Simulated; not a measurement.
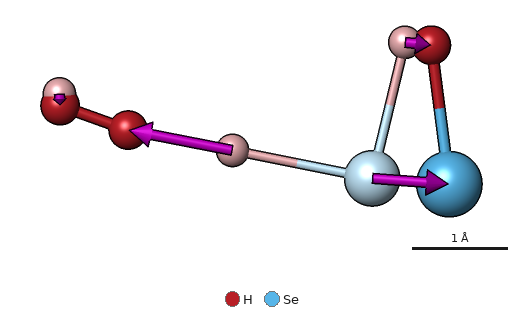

A relaxation of H₃Se (multiplicity 2). The starting structure is drawn faded, the final one solid; purple arrows show the displacements, at their true length. The two geometries are superimposed by the best rigid fit.

The picture is a ball-and-stick view, seen face on.

The run was meant to prepare an end point of a later path (reaction) calculation, from a guessed geometry; whether the relaxed structure still is that end point isn't judged here.

Method: UKS B3LYP/def2-SVP.

Input
```yaml
crystal:
  periodic: [false, false, false]
  atoms:
    - { symbol: H, position_ang: [-0.042091, -0.049736, -0.509046] }
    - { symbol: Se, position_ang: [1.149483, 0.548934, 0.180585] }
    - { symbol: H, position_ang: [-1.653966, -0.843784, -1.183708] }
    - { symbol: H, position_ang: [0.546573, 0.344586, 1.512169] }
magnetization:
  spin_polarized: true
  initial_magnetization: 1
basis:
  gaussian: { orbitals: def2-SVP }
hamiltonian:
  xc: b3lyp
relax:
  f_tol: 0.03
  max_steps: 50
```

Launched with:
```bash
dft run input.yaml --threads 1 --pin off --max-ram 2048MiB --backend cpu --events-out ev --progress --plain --runs-dir out
```

What did the optimiser do to the structure, and how much energy did it gain?

After 25 accepted moves (28 points after the start) the energy has fallen by 1.048 eV. Largest force component: 0.25 eV/Å at the start, 0.018 eV/Å at the end. The line search rejected the trial steps at points 8, 18, 21 of the run, counted from 0. The forces were under the threshold at step 2 (counted from 0), but the run went on from there. The largest move after the best rigid fit is that of H1, 1.12 Å. Largest moves by element: H 1.12 Å, Se 0.82 Å. Near-neighbour distances that change, for instance: H1–Se2 1.501 → 3.432 Å, H1–H3 1.919 → 0.762 Å. New bonds form: H1–H3 (1.92 → 0.76 Å). Bonds break: H1–Se2 (1.50 → 3.43 Å).

Cost: the B3LYP/def2-SVP relaxation behind this (4 atoms in its input) took 63 s of wall time on one thread of Arm Neoverse V2, with a peak memory of 0.12 GiB. The host was shared, and the program was a development build.
